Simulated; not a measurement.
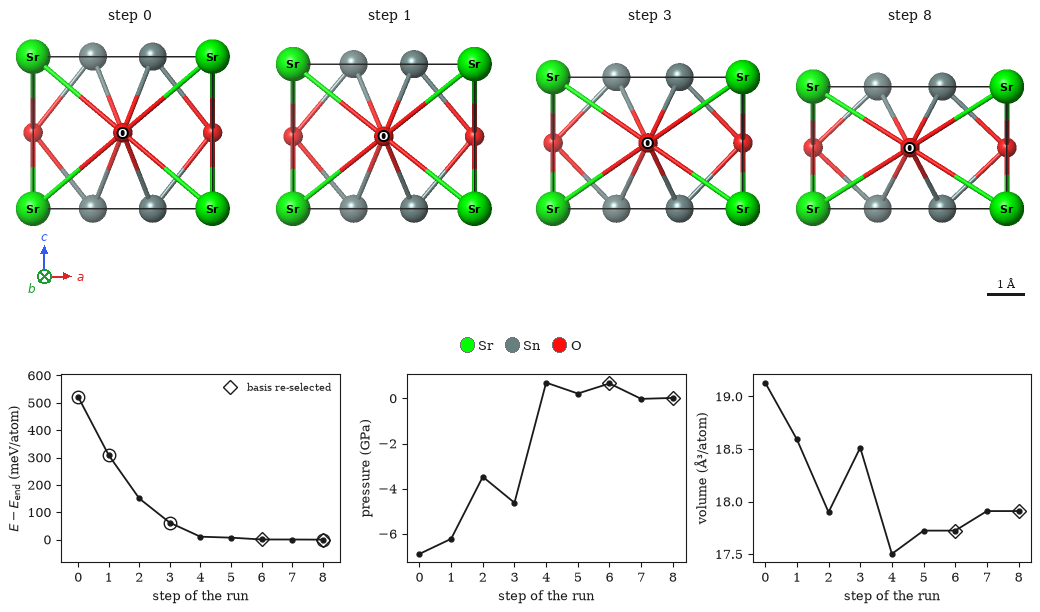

Frames of a relaxation of crystalline SrSn₂O₃ (a generated structure, set up in P6/mmm) (coarse preliminary run), marked on the history of the run. Style: ball-and-stick. Shown: the cell of the calculation, along the b axis.

All numbers below come from DFT PBE, scalar-relativistic, plane waves, PAW.

The input:
```yaml
crystal:
  lattice:
    - [5.65139424, 0.0, 0.0]
    - [-2.82569712, 4.89425098, 0.0]
    - [0.0, 0.0, 4.15014016]
  atoms:
    - { symbol: Sr, position: [0.0, 0.0, 0.0] }
    - { symbol: Sn, position: [0.66666667, 0.33333333, 0.0] }
    - { symbol: Sn, position: [0.33333333, 0.66666667, 0.0] }
    - { symbol: O, position: [0.0, 0.5, 0.5] }
    - { symbol: O, position: [0.5, 0.0, 0.5] }
    - { symbol: O, position: [0.5, 0.5, 0.5] }
basis:
  ecutwfc: 420
kpoints:
  mp_grid: { grid: [6, 6, 4] }
hamiltonian:
  xc: pbe
scf:
  occupations: { method: gaussian, width: 0.1 }
  lower_state_search: "off"
output:
  forces: true
  stress: true
  eigenvalues: true
relax:
  adjacent_minimum: "off"
  f_tol: 0.04
  max_steps: 70
  cell: { stress_tol: 0.4 }
```

Command:
```bash
dft run input.yaml --threads 1 --pin off --max-ram 2560MiB --backend cpu --events-out ev --progress --plain --runs-dir out
```

**What happens along the run?**

The energy falls by 522 meV per atom in 6 accepted moves (8 points after the start). All forces vanish by symmetry, so only the cell relaxes. The pressure goes from −6.89 to 0.02 GPa. At 2 points the geometry stayed and the basis and grid were re-selected for the new cell (energy shift of 6.6 meV per atom at most each time). The atoms keep their places relative to the cell (all moves are under 0.005 Å). Cell: a = b 5.651 → 6.102 Å (+8.0 %), c 4.150 → 3.332 Å (−19.7 %). Volume −6.4 %. Some distances before and after: Sr1–Sr1 4.150 → 3.332 Å, Sr1–Sn2 3.263 → 3.523 Å, Sn2–O4 2.640 → 2.425 Å, Sr1–O4 3.506 → 3.476 Å. The space group stays P6/mmm (No. 191). Cost: 80 s on 1 thread of AMD EPYC (Zen 3), with other jobs on the host, peak memory 0.44 GiB. Energy changes below include the shifts from bases selected anew. From step 0 to 1: volume −2.8 %, energy −213 meV per atom. From step 1 to 3: volume −0.4 %, energy −247 meV per atom. From step 3 to 8: volume −3.3 %, energy −62.0 meV per atom.

Limits of the set-up: the k-point mesh may be coarse for a cell with partly filled bands.
